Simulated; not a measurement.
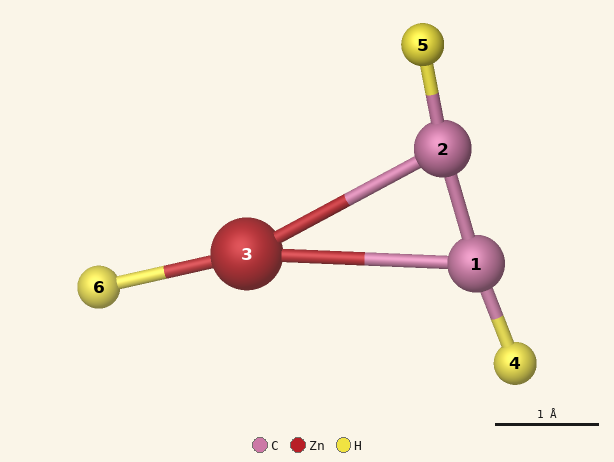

Orthographic view with a scale bar. State: charge +1, singlet. The geometry was computed by an optimisation with PBE0-D4/def2-TZVP. No frequency run is at hand to confirm it as a minimum.

Write Cartesian coordinates in Å in the frame of the picture: x to the right, y up, z towards the viewer, origin at the mean of the atomic positions.

```xyz
6
C2H3Zn
C    1.06  -0.36   0.05
C    0.74   0.76   0.37
Zn  -1.17  -0.26  -0.27
H    1.44  -1.33  -0.22
H    0.54   1.78   0.67
H   -2.61  -0.59  -0.60
```

The PBE0-D4/def2-TZVP relaxation behind this (6 atoms in its input) took 14 s of wall time on 2 threads of Arm Neoverse V2. The host was shared, and the program was a development build.
